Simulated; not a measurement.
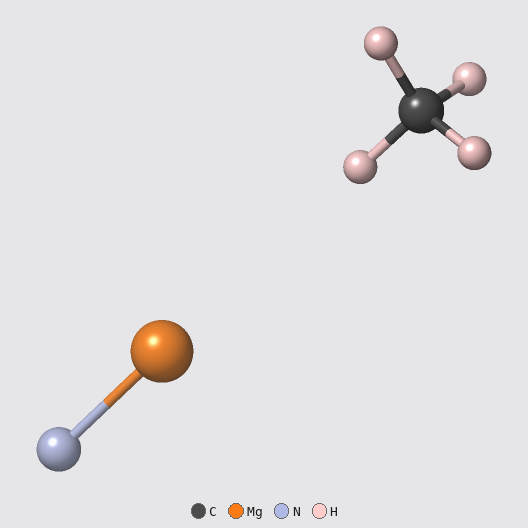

Charge −1, singlet. Computed geometry: PBE0-D4/def2-TZVPD optimisation. No frequency run is at hand to confirm it as a minimum.

What does the picture show?

It has 7 atoms: 1 carbon, 4 hydrogen, 1 magnesium and 1 nitrogen (CH4MgN(-)). Judged by distances it falls into 2 fragments: CH4, MgN. Coordination: 1 C tetrahedral.

Run time: the PBE0-D4/def2-TZVPD run behind this (7 atoms in its input) took 29 s (wall time) on 2 threads of Arm Neoverse V1. The host was shared, and the program was a development build.
